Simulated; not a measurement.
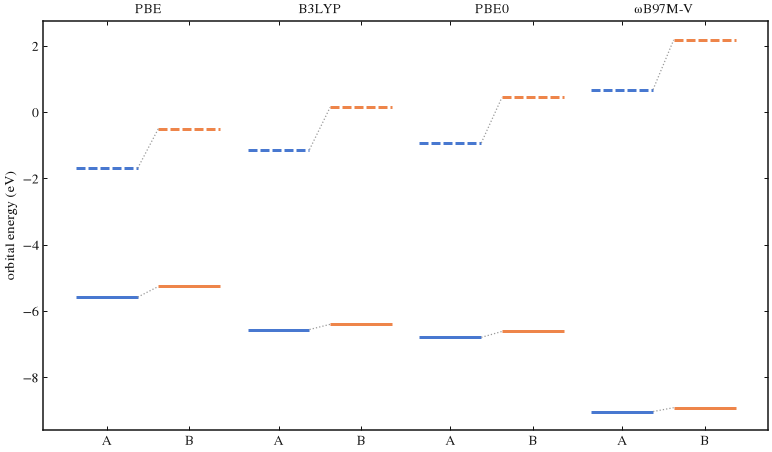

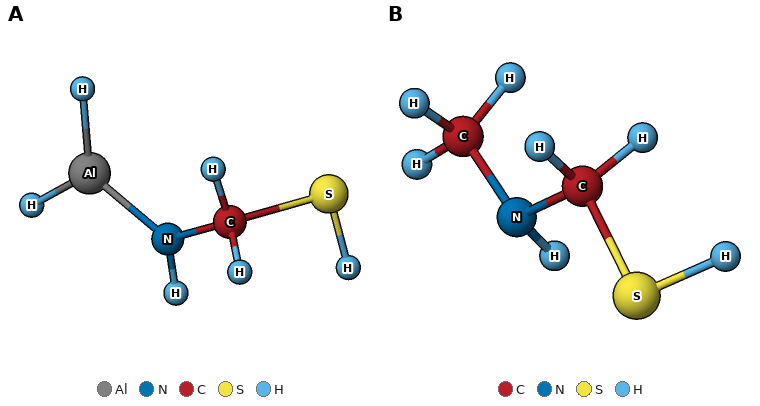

One change: A, CH₆AlNS (SMILES [AlH2][NH]CS), becomes B, C₂H₇NS (SMILES CNCS). AlH₂ on N is replaced by CH₃. HOMO (solid) and LUMO (dashed) computed in def2-TZVPP at PBE0-D4/def2-TZVP geometries, both minima by their frequencies, gas phase. Empty levels above zero depend strongly on the basis.

Question: What does the change do to HOMO and LUMO?

Answer: PBE: the HOMO rises by 0.32 eV, the LUMO rises by 1.19 eV, and the separation goes from 3.89 to 4.76 eV. B3LYP: the HOMO rises by 0.16 eV, the LUMO rises by 1.28 eV, and the separation goes from 5.43 to 6.55 eV. PBE0: the HOMO rises by 0.18 eV, the LUMO rises by 1.37 eV, and the separation goes from 5.86 to 7.06 eV. ωB97M-V: the HOMO rises by 0.12 eV, the LUMO rises by 1.50 eV, and the separation goes from 9.71 to 11.09 eV.

Question: Do the functionals agree on the effect?

Answer: They agree on the direction for both levels; the HOMO shift lies between 0.12 and 0.32 eV and the LUMO shift between 1.19 and 1.50 eV, while the separations themselves differ by up to 6.3 eV between functionals.

Caveats: one conformer of each flexible molecule.
